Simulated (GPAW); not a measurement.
**GaNH$_{3}$S: calculation of the molecule and its ions**

System: GaNH$_{3}$S, multiplicity 2, SMILES [NH2][Ga][SH].
Method: RPBE/real-space grid, UKS, scalar-relativistic datasets (GPAW 26.7.0).

The geometry comes from this level: GFN2-xTB.

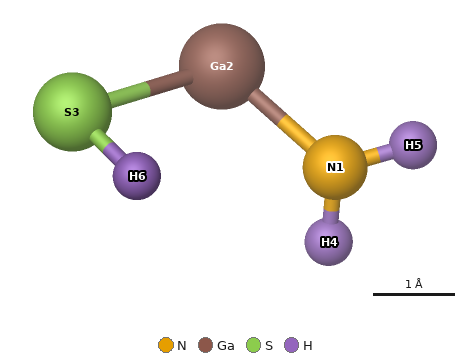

*The structure (ball-and-stick view, seen at a tilt; atoms are numbered from 1 in the order of the input). Sticks mark near contacts.*

Bond lengths as drawn: Ga–N 1.93 Å, Ga–S 2.36 Å, H–N 1.02 Å and H–S 1.33 Å.

### Input (run.py)
```python
from ase.io import read
from gpaw import GPAW

atoms = read("gah3ns.sdf")
atoms.center(vacuum=4.5)

energies = {}
for name, charge, unpaired in [("neutral", 0, 1), ("oxidised", 1, 0)]:
    atoms.set_initial_magnetic_moments([unpaired / len(atoms)] * len(atoms))
    gpaw_calc = GPAW(mode="fd",
                     symmetry="off",
                     xc="RPBE",
                     charge=charge,
                     h=0.25,
                     occupations={"name": "fermi-dirac", "width": 0.01, "fixmagmom": unpaired > 0},
                     maxiter=100,
                     txt="-")
    atoms.calc = gpaw_calc
    energies[name] = atoms.get_potential_energy()
    print(f'{name:10} {energies[name]:12.5f} eV')

ip = energies["oxidised"] - energies["neutral"]
print(f"Vertical IP             {ip:.3f} eV")
```

### File gah3ns.sdf
```

     RDKit          3D

  6  5  0  0  0  0  0  0  0  0999 V2000
   -1.0384   -0.0708   -0.3516 N   0  0  0  0  0  0  0  0  0  0  0  0
    0.0597   -0.6479    1.1241 Ga  0  0  0  0  0  2  0  0  0  0  0  0
    2.2223    0.2334    0.8155 S   0  0  0  0  0  0  0  0  0  0  0  0
   -0.9115   -0.5523   -1.2402 H   0  0  0  0  0  0  0  0  0  0  0  0
   -2.0436    0.0162   -0.2268 H   0  0  0  0  0  0  0  0  0  0  0  0
    1.7114    1.0214   -0.1209 H   0  0  0  0  0  0  0  0  0  0  0  0
  2  1  1  0
  3  2  1  0
  4  1  1  0
  5  1  1  0
  6  3  1  0
M  RAD  1   2   2
M  END
$$$$
```

Run on 1 thread of AMD EPYC (Zen 3), 189 GiB of memory available, shared host.

Command:
```bash
OMP_NUM_THREADS=1 python run.py
```

### Log
```
__  _  _
 | _ |_)|_||  |
 |__||  | ||/\| - 26.7.0

units:  Angstrom and eV
cores:  1
OpenMP: False

Versions:
  Python: 3.12.14
  ASE:    3.29.0
  Numpy:  2.5.5
  Scipy:  1.18.1
  Libxc:  7.0.0

Input parameters:
  mode=FD(),
  charge=0.0,
  h=0.25,
  maxiter=100,
  occupations=Occupations(name='fermi-dirac', width=0.01, fixmagmom=True),
  symmetry=Symmetry(point_group=False, time_reversal=False),
  xc=XC(name='RPBE')

Diagonalizing LCAO Hamiltonian
Converting LCAO to fd mode
        .--------------------------------.
       /|                                |
      / |                                |
     /  |                                |
    /   |                                |
   /    |                                |
  /     |                                |
 *      |                                |
 |      |                                |
 |      |                 S              |
 |      |           Ga    H              |
 |      |       H N                      |
 |      |         H                      |
 |      |                                |
 |      .--------------------------------.
 |     /                                /
 |    /                                /
 |   /                                /
 |  /                                /
 | /                                /
 |/                                /
 *--------------------------------*

Atoms  # Å, Bohr magnetons
|   | symbol |        x |        y |        z |    initial magnetic moments |
|---|--------|----------|----------|----------|-----------------------------|
| 0 |      N | 5.505200 | 5.077100 | 5.388600 | ( 0.0000,  0.0000,  0.1667) |
| 1 |     Ga | 6.603300 | 4.500000 | 6.864300 | ( 0.0000,  0.0000,  0.1667) |
| 2 |      S | 8.765900 | 5.381300 | 6.555700 | ( 0.0000,  0.0000,  0.1667) |
| 3 |      H | 5.632100 | 4.595600 | 4.500000 | ( 0.0000,  0.0000,  0.1667) |
| 4 |      H | 4.500000 | 5.164100 | 5.513400 | ( 0.0000,  0.0000,  0.1667) |
| 5 |      H | 8.255000 | 6.169300 | 5.619300 | ( 0.0000,  0.0000,  0.1667) |

Unit cell  # Å
| periodic |         x |         y |         z |   lengths |    angles |
|----------|-----------|-----------|-----------|-----------|-----------|
|       no | 13.265900 |  0.000000 |  0.000000 | 13.265900 | 90.000000 |
|       no |  0.000000 | 10.669300 |  0.000000 | 10.669300 | 90.000000 |
|       no |  0.000000 |  0.000000 | 11.364300 | 11.364300 | 90.000000 |

Number of symmetries: 1
Symmetry operations  # r_c * U_cc + t_c -> r_c
|   | kind |            matrix            |
|---|------|------------------------------|
| 0 |  E   |  1, 0, 0,  0, 1, 0,  0, 0, 1 |

BZ-sampling:
  Number of BZ points: 1
  Number of IBZ points: 1

  Monkhorst-Pack size: [1, 1, 1]
  Monkhorst-Pack shift: [0, 0, 0]

K-points  # in reciprocal-cell coordinates
|   |                                coordinates |     weight |
|---|--------------------------------------------|------------|
| 0 | (  0.00000000,   0.00000000,   0.00000000) | 1.00000000 |

Uniform wave function grid shape: (np.int64(51), np.int64(43), np.int64(43))
Spin-components: 2 (collinear spins)
Bands:           15
Projectors:      24
Spin-degeneracy: 1
Datatype:        float64

  Storage: CPU
  Wave functions: 22_631_760 bytes (22_631_760 per core)

Parallelization:
  kpt:    1
  domain: 1
  band:   1

Density:
  Valence electrons: 17.0
  Components: 2
  Grid points: [52 44 44]
  Charge: 0.0  # |e|

Potential:
  Grid points: [52 44 44]

species:
  N:
    name:    Nitrogen
    Z:       7.0
    valence: 5
    core:    2
    charge:  0.0  # [|e|]
    file:    N.RPBE.gz
    compensation charges:
      type: gauss
      rc: 0.18  # [Å]
      lmax: 2
    cutoffs:
      filter: 1.11  # [Å]
      core: 0.96  # [Å]
    projectors
    | kind |    occ | energy [eV] | rcut [Å] |
    |------|--------|-------------|----------|
    |   2s |  2.000 |     -18.658 |    0.603 |
    |   2p |  3.000 |      -7.050 |    0.529 |
    |    s |        |       8.553 |    0.603 |
    |    p |        |      20.161 |    0.529 |
    |    d |        |       0.000 |    0.577 |

    Using partial waves for N as LCAO basis

  Ga:
    name:    Gallium
    Z:       31.0
    valence: 3
    core:    28
    charge:  0.0  # [|e|]
    file:    Ga.RPBE.gz
    compensation charges:
      type: gauss
      rc: 0.37  # [Å]
      lmax: 2
    cutoffs:
      filter: 2.06  # [Å]
      core: 4.17  # [Å]
    projectors
    | kind |    occ | energy [eV] | rcut [Å] |
    |------|--------|-------------|----------|
    |   4s |  2.000 |      -8.878 |    1.164 |
    |   4p |  1.000 |      -2.543 |    1.164 |
    |    s |        |      18.334 |    1.164 |
    |    p |        |      24.668 |    1.164 |
    |    d |        |       0.000 |    1.164 |

    Using partial waves for Ga as LCAO basis

  S:
    name:    Sulfur
    Z:       16.0
    valence: 6
    core:    10
    charge:  0.0  # [|e|]
    file:    S.RPBE.gz
    compensation charges:
      type: gauss
      rc: 0.24  # [Å]
      lmax: 2
    cutoffs:
      filter: 1.77  # [Å]
      core: 1.66  # [Å]
    projectors
    | kind |    occ | energy [eV] | rcut [Å] |
    |------|--------|-------------|----------|
    |   3s |  2.000 |     -17.247 |    0.974 |
    |   3p |  4.000 |      -6.991 |    0.979 |
    |    s |        |       9.964 |    0.974 |
    |    p |        |      20.220 |    0.979 |
    |    d |        |       0.000 |    0.900 |

    Using partial waves for S as LCAO basis

  H:
    name:    Hydrogen
    Z:       1.0
    valence: 1
    core:    0
    charge:  0.0  # [|e|]
    file:    H.RPBE.gz
    compensation charges:
      type: gauss
      rc: 0.15  # [Å]
      lmax: 2
    cutoffs:
      filter: 0.85  # [Å]
      core: 0.53  # [Å]
    projectors
    | kind |    occ | energy [eV] | rcut [Å] |
    |------|--------|-------------|----------|
    |   1s |  1.000 |      -6.572 |    0.476 |
    |    s |        |      20.639 |    0.476 |
    |    p |        |       0.000 |    0.476 |

    Using partial waves for H as LCAO basis

Reference energy: -65273.668206  # eV

eigensolver:
  PPCG
  Converge bands: occupied
  niter=2

density mixing:
  MSR1-Mixer
  Pratt-step length: 0.05
  Maximum mixing coefficient: 0.75
  Old densities: 10
  SVD Regularization: 0.005
  Good broyden scale: 1.0
  Trust region scale: 1.0
  Backstep threshold: 4.0
  History deletion threshold: 6.0
  Fourier metric: weight=20.0, sigma=0.015

occupation numbers:
  Fixed magnetic moment: 1.000
  Fermi-Dirac:
    width: 0.0100  # eV

FastPoissonSolver using
    Stencil: 6*3+1=19 point O(h^6) finite-difference Laplacian
    FFT axes: []
    FST axes: [np.int64(1), np.int64(2), np.int64(0)]

xc functional:
  name: RPBE with 2 nearest neighbor stencil
interpolation: tri-quintic # 5. degree polynomial

Initialization done in: 4.051 s

convergence criteria:
- Maximum [total energy] change in last 3 cyles: 0.0005 eV / valence electron
- Maximum integral of absolute [dens]ity change: 0.0001 electrons / valence electron
- Maximum integral of absolute [eigenst]ate change: 4e-08 eV^2 / valence electron
maximum number of iterations: 100

SCF iterations
|iter     |     time |      energy | eigst |  dens |  magmom |
|---------|----------|-------------|-------|-------|---------|
|iter:   1| 00:00:06 |  -27.284124 | +0.86 |       |  +0.9919|
|iter:   2| 00:00:10 |  -26.493945 | -0.15 | -0.51 |  +0.9923|
|iter:   3| 00:00:14 |  -24.214321 | +0.04 | -0.56 |  +0.9965|
|iter:   4| 00:00:18 |  -24.160991 | -0.24 | -0.96 |  +0.9979|
|iter:   5| 00:00:22 |  -24.125693 | -1.25 | -1.18 |  +0.9992|
|iter:   6| 00:00:26 |  -24.126490 | -1.76 | -1.58 |  +0.9999|
|iter:   7| 00:00:31 |  -24.127084c| -2.68 | -2.08 |  +0.9999|
|iter:   8| 00:00:35 |  -24.127648c| -3.09 | -2.35 |  +1.0000|
|iter:   9| 00:00:39 |  -24.127717c| -3.69 | -2.90 |  +1.0000|
|iter:  10| 00:00:43 |  -24.127729c| -4.38 | -3.28 |  +1.0000|
|iter:  11| 00:00:47 |  -24.127732c| -4.86 | -3.70 |  +1.0000|
|iter:  12| 00:00:51 |  -24.127732c| -5.60 | -4.09c|  +1.0000|
|iter:  13| 00:00:56 |  -24.127732c| -6.17 | -4.47c|  +1.0000|
|iter:  14| 00:01:01 |  -24.127732c| -6.79 | -4.85c|  +1.0000|
|iter:  15| 00:01:05 |  -24.127732c| -7.45c| -5.24c|  +1.0000|

Converged in 15 steps
SCF loop duration: 61.021 s (4.068 s/step)
Energy contributions relative to reference atoms: (reference = -65273.668206)

Energy contributions:
  Kinetic:          31.227902
  Coulomb:         -33.898705
  Zero:              1.470532
  External:          0.000000
  Xc:              -22.927460
  Entropy:          -0.000000
  Spinorbit:         0.000000
  ----------------------------
  Free energy:     -24.127732
  Extrapolated:    -24.127732

dipole moment: (-0.493920, -0.190449, -0.108719)  # |e|*Ang

Total magnetic moment: (0.000000, 0.000000, 1.000000)

Local magnetic moments
|        x |        y |         z |
|----------|----------|-----------|
| 0.000000 | 0.000000 |  0.096451 |  # N    0
| 0.000000 | 0.000000 |  0.210914 |  # Ga   1
| 0.000000 | 0.000000 |  0.119372 |  # S    2
| 0.000000 | 0.000000 |  0.000147 |  # H    3
| 0.000000 | 0.000000 | -0.001816 |  # H    4
| 0.000000 | 0.000000 | -0.000714 |  # H    5

Fermi levels: -3.742, -5.772
Eigenvalues  # (at kpt = [0.000, 0.000, 0.000])
| band index |      eig [eV] | occ [0-1] |      eig [eV] | occ [0-1] |
|------------|---------------|-----------|---------------|-----------|
|          0 |       -20.743 |     1.000 |       -20.467 |     1.000 |
|          1 |       -17.674 |     1.000 |       -17.477 |     1.000 |
|          2 |       -11.649 |     1.000 |       -11.557 |     1.000 |
|          3 |       -10.991 |     1.000 |       -10.707 |     1.000 |
|          4 |        -9.708 |     1.000 |        -9.619 |     1.000 |
|          5 |        -7.760 |     1.000 |        -7.436 |     1.000 |
|          6 |        -6.770 |     1.000 |        -6.363 |     1.000 |
|          7 |        -6.141 |     1.000 |        -6.035 |     1.000 |
|          8 |        -5.089 |     1.000 |        -4.122 |     0.000 |
|          9 |        -2.020 |     0.000 |        -1.575 |     0.000 |
|         10 |        -0.798 |     0.000 |        -0.651 |     0.000 |
|         11 |        -0.374 |     0.000 |        -0.248 |     0.000 |
|         12 |        -0.283 |     0.000 |         0.017 |     0.000 |
|         13 |         0.604 |     0.000 |         0.704 |     0.000 |
|         14 |         0.954 |     0.000 |         1.140 |     0.000 |

Gap: 2.101 eV
Transition (v -> c):
  (s=1, k=0, n=8, [0.00, 0.00, 0.00]) -> (s=0, k=0, n=9, [0.00, 0.00, 0.00])
No difference between direct/indirect transitions
vacuum-level: 0.000  # V
neutral       -24.12773 eV
  __  _  _
 | _ |_)|_||  |
 |__||  | ||/\| - 26.7.0

units:  Angstrom and eV
cores:  1
OpenMP: False

Versions:
  Python: 3.12.14
  ASE:    3.29.0
  Numpy:  2.5.5
  Scipy:  1.18.1
  Libxc:  7.0.0

Input parameters:
  mode=FD(),
  charge=1,
  h=0.25,
  maxiter=100,
  occupations=Occupations(name='fermi-dirac', width=0.01, fixmagmom=False),
  symmetry=Symmetry(point_group=False, time_reversal=False),
  xc=XC(name='RPBE')

timing:  # [seconds]
  Total: 65.168  # ━━━━━━━━━━━━━━━━━━━━━━━━━━━━━━━━━━━━━━━━━━━━━━━━━━━━━━━━━━
  Init:   4.049  # ━━━╸
  SCF:   61.021  # ━━━━━━━━━━━━━━━━━━━━━━━━━━━━━━━━━━━━━━━━━━━━━━━━━━━━━━╸

Max RSS: 418.270  # MiB

Diagonalizing LCAO Hamiltonian
Converting LCAO to fd mode
        .--------------------------------.
       /|                                |
      / |                                |
     /  |                                |
    /   |                                |
   /    |                                |
  /     |                                |
 *      |                                |
 |      |                                |
 |      |                 S              |
 |      |           Ga    H              |
 |      |       H N                      |
 |      |         H                      |
 |      |                                |
 |      .--------------------------------.
 |     /                                /
 |    /                                /
 |   /                                /
 |  /                                /
 | /                                /
 |/                                /
 *--------------------------------*

Atoms  # Å, Bohr magnetons
|   | symbol |        x |        y |        z |    initial magnetic moments |
|---|--------|----------|----------|----------|-----------------------------|
| 0 |      N | 5.505200 | 5.077100 | 5.388600 | ( 0.0000,  0.0000,  0.0000) |
| 1 |     Ga | 6.603300 | 4.500000 | 6.864300 | ( 0.0000,  0.0000,  0.0000) |
| 2 |      S | 8.765900 | 5.381300 | 6.555700 | ( 0.0000,  0.0000,  0.0000) |
| 3 |      H | 5.632100 | 4.595600 | 4.500000 | ( 0.0000,  0.0000,  0.0000) |
| 4 |      H | 4.500000 | 5.164100 | 5.513400 | ( 0.0000,  0.0000,  0.0000) |
| 5 |      H | 8.255000 | 6.169300 | 5.619300 | ( 0.0000,  0.0000,  0.0000) |

Unit cell  # Å
| periodic |         x |         y |         z |   lengths |    angles |
|----------|-----------|-----------|-----------|-----------|-----------|
|       no | 13.265900 |  0.000000 |  0.000000 | 13.265900 | 90.000000 |
|       no |  0.000000 | 10.669300 |  0.000000 | 10.669300 | 90.000000 |
|       no |  0.000000 |  0.000000 | 11.364300 | 11.364300 | 90.000000 |

Number of symmetries: 1
Symmetry operations  # r_c * U_cc + t_c -> r_c
|   | kind |            matrix            |
|---|------|------------------------------|
| 0 |  E   |  1, 0, 0,  0, 1, 0,  0, 0, 1 |

BZ-sampling:
  Number of BZ points: 1
  Number of IBZ points: 1

  Monkhorst-Pack size: [1, 1, 1]
  Monkhorst-Pack shift: [0, 0, 0]

K-points  # in reciprocal-cell coordinates
|   |                                coordinates |     weight |
|---|--------------------------------------------|------------|
| 0 | (  0.00000000,   0.00000000,   0.00000000) | 1.00000000 |

Uniform wave function grid shape: (np.int64(51), np.int64(43), np.int64(43))
Spin-components: 1 (collinear spins)
Bands:           14
Projectors:      24
Spin-degeneracy: 2
Datatype:        float64

  Storage: CPU
  Wave functions: 10_561_488 bytes (10_561_488 per core)

Parallelization:
  kpt:    1
  domain: 1
  band:   1

Density:
  Valence electrons: 17.0
  Components: 1
  Grid points: [52 44 44]
  Charge: 1.0  # |e|

Potential:
  Grid points: [52 44 44]

species:
  N:
    name:    Nitrogen
    Z:       7.0
    valence: 5
    core:    2
    charge:  0.0  # [|e|]
    file:    N.RPBE.gz
    compensation charges:
      type: gauss
      rc: 0.18  # [Å]
      lmax: 2
    cutoffs:
      filter: 1.11  # [Å]
      core: 0.96  # [Å]
    projectors
    | kind |    occ | energy [eV] | rcut [Å] |
    |------|--------|-------------|----------|
    |   2s |  2.000 |     -18.658 |    0.603 |
    |   2p |  3.000 |      -7.050 |    0.529 |
    |    s |        |       8.553 |    0.603 |
    |    p |        |      20.161 |    0.529 |
    |    d |        |       0.000 |    0.577 |

    Using partial waves for N as LCAO basis

  Ga:
    name:    Gallium
    Z:       31.0
    valence: 3
    core:    28
    charge:  0.0  # [|e|]
    file:    Ga.RPBE.gz
    compensation charges:
      type: gauss
      rc: 0.37  # [Å]
      lmax: 2
    cutoffs:
      filter: 2.06  # [Å]
      core: 4.17  # [Å]
    projectors
    | kind |    occ | energy [eV] | rcut [Å] |
    |------|--------|-------------|----------|
    |   4s |  2.000 |      -8.878 |    1.164 |
    |   4p |  1.000 |      -2.543 |    1.164 |
    |    s |        |      18.334 |    1.164 |
    |    p |        |      24.668 |    1.164 |
    |    d |        |       0.000 |    1.164 |

    Using partial waves for Ga as LCAO basis

  S:
    name:    Sulfur
    Z:       16.0
    valence: 6
    core:    10
    charge:  0.0  # [|e|]
    file:    S.RPBE.gz
    compensation charges:
      type: gauss
      rc: 0.24  # [Å]
      lmax: 2
    cutoffs:
      filter: 1.77  # [Å]
      core: 1.66  # [Å]
    projectors
    | kind |    occ | energy [eV] | rcut [Å] |
    |------|--------|-------------|----------|
    |   3s |  2.000 |     -17.247 |    0.974 |
    |   3p |  4.000 |      -6.991 |    0.979 |
    |    s |        |       9.964 |    0.974 |
    |    p |        |      20.220 |    0.979 |
    |    d |        |       0.000 |    0.900 |

    Using partial waves for S as LCAO basis

  H:
    name:    Hydrogen
    Z:       1.0
    valence: 1
    core:    0
    charge:  0.0  # [|e|]
    file:    H.RPBE.gz
    compensation charges:
      type: gauss
      rc: 0.15  # [Å]
      lmax: 2
    cutoffs:
      filter: 0.85  # [Å]
      core: 0.53  # [Å]
    projectors
    | kind |    occ | energy [eV] | rcut [Å] |
    |------|--------|-------------|----------|
    |   1s |  1.000 |      -6.572 |    0.476 |
    |    s |        |      20.639 |    0.476 |
    |    p |        |       0.000 |    0.476 |

    Using partial waves for H as LCAO basis

Reference energy: -65273.668206  # eV

eigensolver:
  PPCG
  Converge bands: occupied
  niter=2

density mixing:
  MSR1-Mixer
  Pratt-step length: 0.05
  Maximum mixing coefficient: 0.75
  Old densities: 10
  SVD Regularization: 0.005
  Good broyden scale: 1.0
  Trust region scale: 1.0
  Backstep threshold: 4.0
  History deletion threshold: 6.0
  Fourier metric: weight=20.0, sigma=0.015

occupation numbers:
  Fermi-Dirac:
    width: 0.0100  # eV

FastPoissonSolver using
    Stencil: 6*3+1=19 point O(h^6) finite-difference Laplacian
    FFT axes: []
    FST axes: [np.int64(1), np.int64(2), np.int64(0)]

xc functional:
  name: RPBE with 2 nearest neighbor stencil
interpolation: tri-quintic # 5. degree polynomial

Initialization done in: 4.127 s

convergence criteria:
- Maximum [total energy] change in last 3 cyles: 0.0005 eV / valence electron
- Maximum integral of absolute [dens]ity change: 0.0001 electrons / valence electron
- Maximum integral of absolute [eigenst]ate change: 4e-08 eV^2 / valence electron
maximum number of iterations: 100

SCF iterations
|iter     |     time |      energy | eigst |  dens |
|---------|----------|-------------|-------|-------|
|iter:   1| 00:01:10 |  -25.708410 | +0.98 |       |
|iter:   2| 00:01:12 |  -23.567466 | -0.00 | -0.50 |
|iter:   3| 00:01:14 |  -17.493301 | +0.45 | -0.55 |
|iter:   4| 00:01:16 |  -17.259052 | +0.37 | -0.79 |
|iter:   5| 00:01:17 |  -16.353457 | -0.53 | -0.97 |
|iter:   6| 00:01:19 |  -16.196439 | -1.12 | -1.23 |
|iter:   7| 00:01:21 |  -16.185866 | -1.72 | -1.70 |
|iter:   8| 00:01:23 |  -16.186291 | -2.67 | -2.45 |
|iter:   9| 00:01:25 |  -16.186283c| -3.40 | -2.68 |
|iter:  10| 00:01:27 |  -16.186166c| -3.97 | -2.81 |
|iter:  11| 00:01:29 |  -16.186168c| -4.63 | -3.59 |
|iter:  12| 00:01:31 |  -16.186164c| -5.59 | -3.76 |
|iter:  13| 00:01:33 |  -16.186164c| -6.28 | -4.36c|
|iter:  14| 00:01:35 |  -16.186164c| -6.99 | -4.97c|
|iter:  15| 00:01:37 |  -16.186164c| -7.63c| -5.31c|

Converged in 15 steps
SCF loop duration: 28.292 s (1.886 s/step)
Energy contributions relative to reference atoms: (reference = -65273.668206)

Energy contributions:
  Kinetic:          15.514054
  Coulomb:         -18.540054
  Zero:              1.459271
  External:          0.000000
  Xc:              -14.619435
  Entropy:          -0.000000
  Spinorbit:         0.000000
  ----------------------------
  Free energy:     -16.186164
  Extrapolated:    -16.186164

dipole moment: (6.462457, 4.643089, 6.430023)  # |e|*Ang

Fermi level: -11.124
Eigenvalues  # (at kpt = [0.000, 0.000, 0.000])
| band index |      eig [eV] | occ [0-2] |
|------------|---------------|-----------|
|          0 |       -26.739 |     2.000 |
|          1 |       -23.517 |     2.000 |
|          2 |       -17.519 |     2.000 |
|          3 |       -17.083 |     2.000 |
|          4 |       -15.406 |     2.000 |
|          5 |       -13.614 |     2.000 |
|          6 |       -12.659 |     2.000 |
|          7 |       -11.745 |     2.000 |
|          8 |       -10.802 |     0.000 |
|          9 |        -7.488 |     0.000 |
|         10 |        -5.575 |     0.000 |
|         11 |        -5.260 |     0.000 |
|         12 |        -5.000 |     0.000 |
|         13 |        -3.310 |     0.000 |

Gap: 0.943 eV
Transition (v -> c):
  (s=0, k=0, n=7, [0.00, 0.00, 0.00]) -> (s=0, k=0, n=8, [0.00, 0.00, 0.00])
No difference between direct/indirect transitions
vacuum-level: 0.000  # V
oxidised      -16.18616 eV
Vertical IP             7.942 eV
```

### Results in brief

| quantity | value |
| --- | --- |
| outcome | converged |
| ionisation energy | 7.94 eV |
| wall time | 99 s |
| peak memory | 0.41 GiB |

### Notes

On so coarse a grid the energy depends on the position of the molecule, which gives spurious forces.
